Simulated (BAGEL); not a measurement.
# C2H4O2Si (SMILES O[SiH]1C=CO1): HF/3-21G (density fitting with qzvpp-jkfit)

Aim: the vertical ionisation energy of C2H4O2Si at HF/3-21G (density fitting with qzvpp-jkfit), from 2 runs. 

Program for the calculation: BAGEL 1.2.2.

3 further runs of the same task are left out: 3 set aside as unsound or not needed.

### Step 1. The molecule

The species is C2H4O2Si (9 atoms), meant as a singlet with charge 0. As SMILES, `O[SiH]1C=CO1`. The shape is that of a GFN2-xTB optimisation. This is one conformer, not always the lowest.

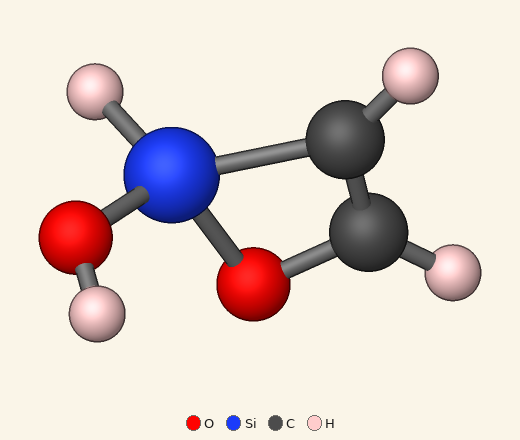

Viewed from a chosen angle; oxygen red, silicon blue, carbon dark grey, hydrogen pink.

### Step 2. The energy at HF/3-21G (density fitting with qzvpp-jkfit)

input.json

```json
{ "bagel": [

{
  "title": "molecule",
  "basis": "3-21g",
  "df_basis": "qzvpp-jkfit",
  "angstrom": "true",
  "geometry": [
    { "atom": "O", "xyz": [      -0.243540,       1.671680,       1.338390 ] },
    { "atom": "Si", "xyz": [       0.263790,       0.856590,       0.040660 ] },
    { "atom": "C", "xyz": [       0.713060,      -0.979520,       0.016470 ] },
    { "atom": "C", "xyz": [      -0.378020,      -1.135350,      -0.733540 ] },
    { "atom": "O", "xyz": [      -0.997300,       0.094790,      -0.828980 ] },
    { "atom": "H", "xyz": [      -0.963080,       1.347620,       1.876610 ] },
    { "atom": "H", "xyz": [       0.993230,       1.809170,      -0.759750 ] },
    { "atom": "H", "xyz": [       1.460340,      -1.699680,       0.282000 ] },
    { "atom": "H", "xyz": [      -0.848480,      -1.965300,      -1.231860 ] }
  ]
},

{
  "title": "hf"
},

{
  "title": "print",
  "file": "orbitals.molden",
  "orbitals": "true"
}

]}
```

The run is started by

```sh
$ BAGEL_NUM_THREADS=1 BAGEL input.json > input.out
```

Standard output:

```text
* using 1 threads per process

  ===============================================================
  ===============================================================

  *** Geometry ***

  { "atom" : "O", "xyz" : [     -0.460224,      3.159017,      2.529191 ] },
  { "atom" : "Si", "xyz" : [      0.498491,      1.618721,      0.076836 ] },
  { "atom" : "C", "xyz" : [      1.347488,     -1.851025,      0.031124 ] },
  { "atom" : "C", "xyz" : [     -0.714354,     -2.145501,     -1.386190 ] },
  { "atom" : "O", "xyz" : [     -1.884624,      0.179127,     -1.566545 ] },
  { "atom" : "H", "xyz" : [     -1.819957,      2.546633,      3.546279 ] },
  { "atom" : "H", "xyz" : [      1.876933,      3.418836,     -1.435719 ] },
  { "atom" : "H", "xyz" : [      2.759643,     -3.211930,      0.532903 ] },
  { "atom" : "H", "xyz" : [     -1.603395,     -3.713879,     -2.327878 ] },

  Number of auxiliary basis functions:      504

  Since a DF basis is specified, we compute 2- and 3-index integrals:
    o Being stored without compression. Storage requirement is 0.013 GB

  Number of basis functions:       57
  Number of electrons      :       46

    * METHOD: MOLECULE                             0.16

  *** RHF ***

  === Nuclear Repulsion ===
   228.0241248989

      * DIIS with orbital gradients will be used.

  === RHF iteration (3-21g) ===
      0       -513.77216614          0.02579419           0.04
      1       -513.90198857          0.01457017           0.03
      2       -513.94697060          0.00174497           0.03
      3       -513.94806890          0.00060903           0.03
      4       -513.94819985          0.00016393           0.03
      5       -513.94821078          0.00005550           0.03
      6       -513.94821244          0.00002590           0.03
      7       -513.94821285          0.00000533           0.04
      8       -513.94821286          0.00000285           0.03
      9       -513.94821286          0.00000094           0.03
     10       -513.94821287          0.00000051           0.03
     11       -513.94821287          0.00000018           0.03
     12       -513.94821287          0.00000007           0.03
     13       -513.94821287          0.00000003           0.03
     14       -513.94821287          0.00000001           0.03
    * SCF iteration converged.

    * Permanent dipole moment:
           (   -0.147105,     0.589927,    -0.383531) a.u.

    * METHOD: HF                                   0.63

    * METHOD: PRINT                                0.01

  ===============================================================
```

Run time: 0.97 s. Hardware: 1 thread of Arm Neoverse V2, shared host; peak memory 0.093 GiB.

### Step 3. The doublet cation

input.json: that of step 2 with these lines changed.

```diff
@@ -6,3 +6,3 @@
   "df_basis": "qzvpp-jkfit",
-  "angstrom": "true",
+  "angstrom": true,
   "geometry": [
@@ -21,3 +21,5 @@
 {
-  "title": "hf"
+  "title": "uhf",
+  "charge": 1,
+  "nopen": 1
 },
@@ -27,3 +29,3 @@
   "file": "orbitals.molden",
-  "orbitals": "true"
+  "orbitals": true
 }
```

The run is started by

```sh
$ BAGEL_NUM_THREADS=1 BAGEL input.json > input.out
```

Standard output:

```text
* using 1 threads per process

  ===============================================================
  ===============================================================

  *** Geometry ***

  { "atom" : "O", "xyz" : [     -0.460224,      3.159017,      2.529191 ] },
  { "atom" : "Si", "xyz" : [      0.498491,      1.618721,      0.076836 ] },
  { "atom" : "C", "xyz" : [      1.347488,     -1.851025,      0.031124 ] },
  { "atom" : "C", "xyz" : [     -0.714354,     -2.145501,     -1.386190 ] },
  { "atom" : "O", "xyz" : [     -1.884624,      0.179127,     -1.566545 ] },
  { "atom" : "H", "xyz" : [     -1.819957,      2.546633,      3.546279 ] },
  { "atom" : "H", "xyz" : [      1.876933,      3.418836,     -1.435719 ] },
  { "atom" : "H", "xyz" : [      2.759643,     -3.211930,      0.532903 ] },
  { "atom" : "H", "xyz" : [     -1.603395,     -3.713879,     -2.327878 ] },

  Number of auxiliary basis functions:      504

  Since a DF basis is specified, we compute 2- and 3-index integrals:
    o Being stored without compression. Storage requirement is 0.013 GB

  Number of basis functions:       57
  Number of electrons      :       46

    * METHOD: MOLECULE                             0.16

  *** Open-shell HF ***

  === Nuclear Repulsion ===
   228.0241248989

      * DIIS with orbital gradients will be used.

  === UHF iteration (3-21g) ===
      0       -513.45893341          0.04977206           0.07
      1       -513.57921537          0.03471556           0.07
      2       -513.61400916          0.02438822           0.07
      3       -513.64622017          0.00177204           0.07
      4       -513.64703705          0.00095804           0.07
      5       -513.64763126          0.00079910           0.07
      6       -513.64820576          0.00071160           0.07
      7       -513.64915257          0.00056358           0.07
      8       -513.64963473          0.00032688           0.07
      9       -513.64973820          0.00020529           0.07
     10       -513.64978268          0.00008841           0.07
     11       -513.64978813          0.00005276           0.07
     12       -513.64979397          0.00002310           0.07
     13       -513.64979434          0.00001370           0.07
     14       -513.64979482          0.00000816           0.07
     15       -513.64979494          0.00000405           0.07
     16       -513.64979496          0.00000186           0.07
     17       -513.64979497          0.00000090           0.07
     18       -513.64979497          0.00000068           0.07
     19       -513.64979497          0.00000038           0.07
     20       -513.64979497          0.00000020           0.07
     21       -513.64979497          0.00000016           0.07
     22       -513.64979497          0.00000012           0.07
     23       -513.64979497          0.00000006           0.07
     24       -513.64979497          0.00000003           0.07
     25       -513.64979497          0.00000002           0.07
     26       -513.64979497          0.00000001           0.07
     27       -513.64979497          0.00000001           0.07
    * SCF iteration converged.

    * S^2 (UHF) is 0.8306

    * Permanent dipole moment:
           (   -0.261020,     1.782682,     0.202714) a.u.

    * METHOD: UHF                                  1.99

    * METHOD: PRINT                                0.01

  ===============================================================
```

Wall time 2.3 s (1 thread of Arm Neoverse V2, shared host); peak memory 0.093 GiB.

### Step 4. Summary of results

Level: HF/3-21G (density fitting with qzvpp-jkfit).

| quantity | value |
| --- | --- |
| singlet C2H4O2Si: total energy | -513.94821 Eh |
| singlet C2H4O2Si: dipole moment | 1.83 D |
| singlet C2H4O2Si: HOMO energy | -9.52 eV |
| singlet C2H4O2Si: LUMO energy | 4.06 eV |
| singlet C2H4O2Si: HOMO–LUMO gap | 13.59 eV |
| doublet cation: total energy | -513.64979 Eh |
| doublet cation: ⟨S²⟩ | 0.831 |
| vertical ionisation energy (to the doublet cation) | 8.120 eV |

**Reading.** The vertical ionisation energy comes to 8.12 eV (187 kcal/mol). −ε(HOMO) before ionisation, 9.52 eV, is 1.40 eV above this ionisation energy.
